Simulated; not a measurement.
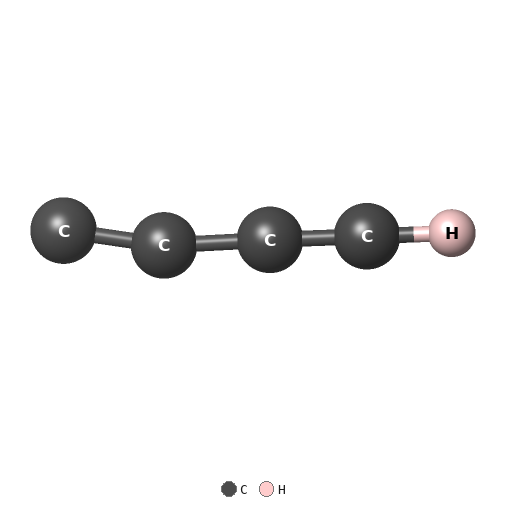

Charge 0, doublet. The computed structure is the end point of a PBE0-D4/def2-TZVP optimisation. No frequency run is at hand to confirm it as a minimum. Properties computed with UHF-CCSD(T), frozen core/def2-TZVPP.

What does the calculation give?

The species is C4H.
- ⟨S²⟩ of the determinant: 1.990
- T1 diagnostic: 0.084

The determinant isn't a pure spin state (⟨S²⟩ up to 1.99).

Run time: the CCSD(T)/def2-TZVPP run behind this (5 atoms in its input) took 50 s of wall time on 2 threads of Arm Neoverse V2. The host was shared, so the time is rough. The program was a development build.
